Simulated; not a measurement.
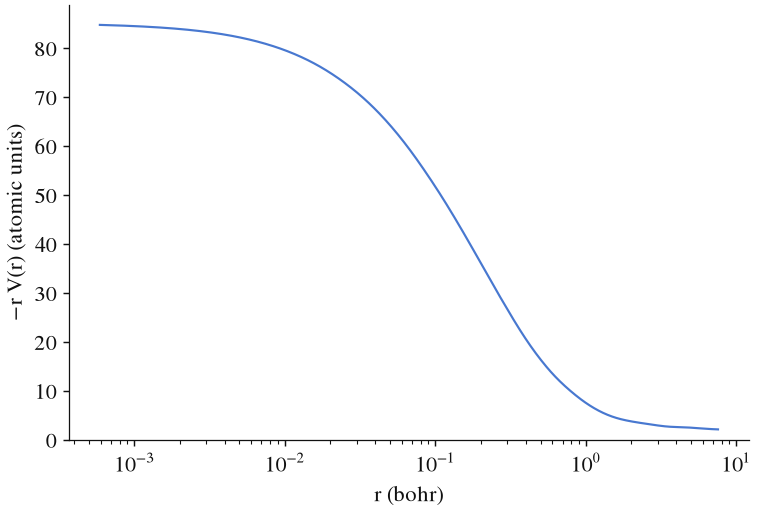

The At²⁺ ion in the configuration [Xe] 4f14 5d10 6s2 6p3 (high spin). All numbers are computed, not measured: scalar-relativistic Kohn-Sham, PBE, spin-polarised, spherical densities, point nucleus (the in-house radial solver).

The plot shows the screened charge −r V(r) of the Kohn-Sham potential of spin up.

What does the plot show?

Answer. Close to the nucleus it reaches 84.7, near the nuclear charge 85. It falls through 43.5, midway between the nuclear and the ionic charge, at r = 0.15 bohr, and stands at 2.09 at the end of the plot (r = 7.6 bohr); the net charge is +2. The exact potential would level off one unit above the net charge.

The run behind this took 0.44 s on one thread (processor not recorded).
